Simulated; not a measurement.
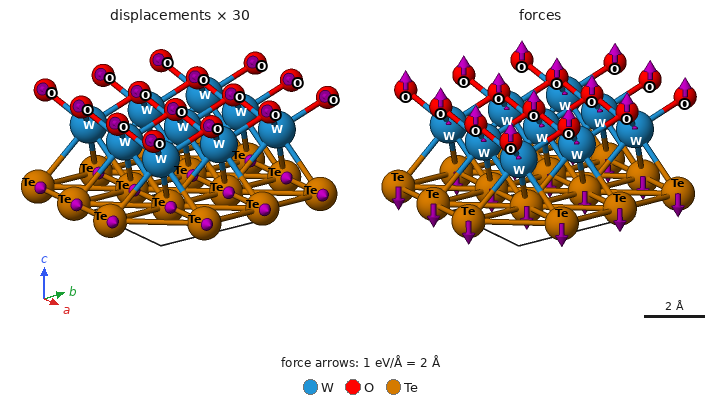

Left: a slab of composition TeWO at its r2SCAN-relaxed geometry, with purple arrows for the displacements applied to it (without the part that the change of the cell carries along). Right: the displaced structure with the computed forces. The picture is a ball-and-stick view of the 2 × 2 repeat of the cell, outlined in the plane, without the vacuum, seen slightly off an axis.

Method: DFT, PBE, plane waves, PAW. (plane-wave cutoff 420 eV; k-point mesh 12 × 12 × 1; occupations fermi dirac; smearing width 0.02 eV; no spin polarisation)

Q: Where do the forces point?

A: The cell is strained by +1.3 % within the plane, −1.3 % within the plane, none along the third axis (volume 0.0 %). The atoms were relaxed with r2SCAN under that strain, and this is a single point on that geometry. The energy rises by 3.0 meV per atom. The largest force is 0.41 eV/Å, on the Te atom, along the normal (−c). Some distances before and after: Te–Te 3.207 → 3.172 to 3.241 Å. The space group (tolerance 0.01 Å) goes from P3m1 (No. 156) to P1 (No. 1). The forces point largely across the displacements (cosine −0.02).

Cost: of two timed runs behind this (PBE single point; inputs of 3 atoms), the shorter took 4.2 s of wall time and the longer 17 s, on 4 threads of Arm Neoverse V2. Launch command: `dft run input.yaml --threads 4 --pin off --max-ram 5529MiB --backend cpu --events-out ev --progress --plain --runs-dir out`. The hosts were shared, and the program was a development build.
